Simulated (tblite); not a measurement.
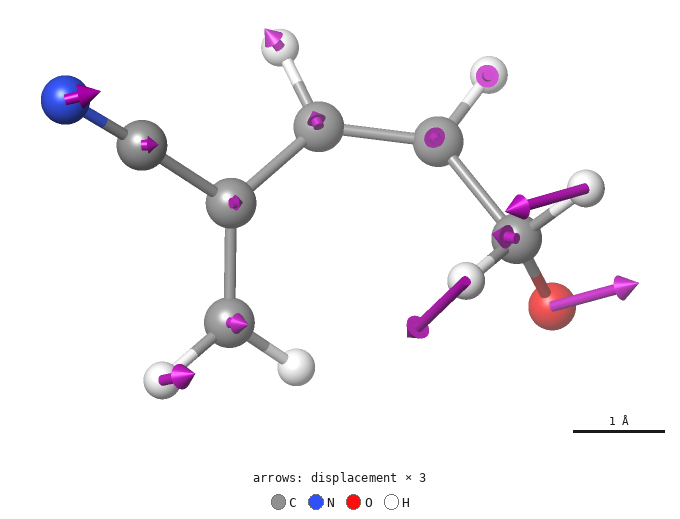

This is a relaxation of C6H6NO (multiplicity 2). The starting structure is drawn; purple arrows show the displacements, 3 times their true length. The two geometries are superimposed by the best rigid fit.

The picture is a ball-and-stick view, seen at a tilt.

The calculation used GFN2-xTB geometry optimisation, gas phase in tblite 0.8.0. 

Describe the change and its energy.

The atom that moves furthest after the best rigid fit is an H atom (0.45 Å). By element the largest moves are H 0.45 Å, O 0.38 Å, N 0.14 Å, C 0.12 Å. Some distances before and after: C–N 1.176 → 1.145 Å, C–H 1.094 → 1.123 Å, C–O 1.327 → 1.308 Å, C–C 1.517 → 1.504 Å. Among the angles between lasting bonds that change: C–C–O 105.0° → 117.7°, O–C–H 118.8° → 110.1°, O–C–H 118.2° → 110.7°. Among other motions, groups turn about C–C by about 20°. After 82 geometry steps the energy has fallen by 0.293 eV.

Run time: the GFN2-xTB geometry optimisation behind this (14 atoms in its input) took 0.79 s on one thread of Arm Neoverse N1, with a peak memory of 0.18 GiB. The host was shared, so the time is rough.
